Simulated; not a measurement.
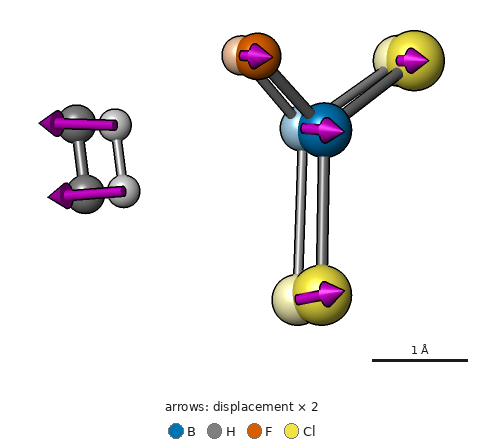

A relaxation of BH$_{2}$Cl$_{2}$F. The starting structure is drawn faded, the final one solid; purple arrows show the displacements, magnified 2 times. The two geometries are superimposed by the best rigid fit.

A ball-and-stick model, seen at a tilt.

The run was meant to prepare an end point of a later path (reaction) calculation, from a guessed geometry; whether the relaxed structure still is that end point isn't judged here.

Level of theory: RKS PBE-D4/def2-SVP. (no spin polarisation; force threshold 0.03 eV/Å; at most 50 steps)

Atoms of which element are displaced furthest, and by how much?

Answer. Hydrogen: up to 0.49 Å, against 0.30 Å for chlorine.

What happened in the run?

Answer. An H atom moves most after the best rigid fit: 0.49 Å. Largest moves by element: H 0.49 Å, Cl 0.30 Å, B 0.27 Å, F 0.20 Å. Near-neighbour distances that change, for instance: B–Cl 1.821 → 1.754 Å, H–H 0.722 → 0.768 Å. Over 9 accepted moves (11 points after the start) the energy falls by 0.186 eV. The largest force component goes from 1.9 to 0.013 eV/Å. The line search rejected the trial steps at points 2, 5 of the run, counted from 0. Cost: 27 s on 1 thread of Arm Neoverse V1, with other jobs on the host, peak memory 0.14 GiB.

Limits of the set-up: the start holds two separate molecules, 2.3 Å apart at their closest, whose relative position is a soft coordinate.
